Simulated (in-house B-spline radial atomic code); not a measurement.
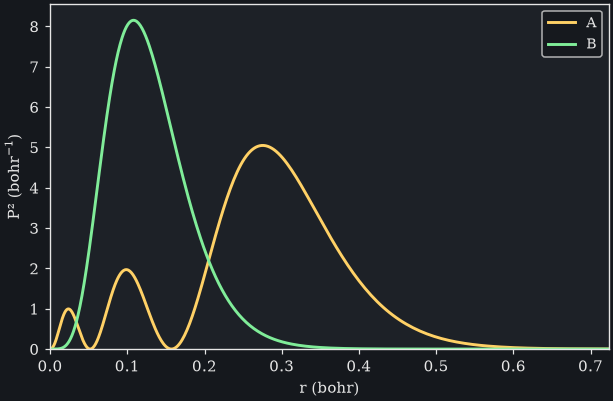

Np⁵⁹⁺ (Z = 93, 34 electrons); electrons: [Ar] 3d9 4s2 4p5 (3d3/2: 3, 3d5/2: 6, 4p1/2: 1.6667, 4p3/2: 3.3333). Theory: Dirac-Hartree-Fock, average of configuration, Fermi nucleus, basis-set limit (computed with an in-house B-spline radial code).

The plot shows the radial probability densities P² (large components) of 3d3/2 and 4p1/2.

### Which curve belongs to which orbital?

A is 4p1/2; B is 3d3/2. 3d3/2: outer maximum at 0.108 bohr, ⟨r⟩ = 0.129 bohr, 0 nodes, eigenvalue −7277 eV; 4p1/2: outer maximum at 0.275 bohr, ⟨r⟩ = 0.278 bohr, 2 nodes, eigenvalue −4232 eV.

The calculation behind this took 0.4 s of wall time on one thread (processor not recorded).
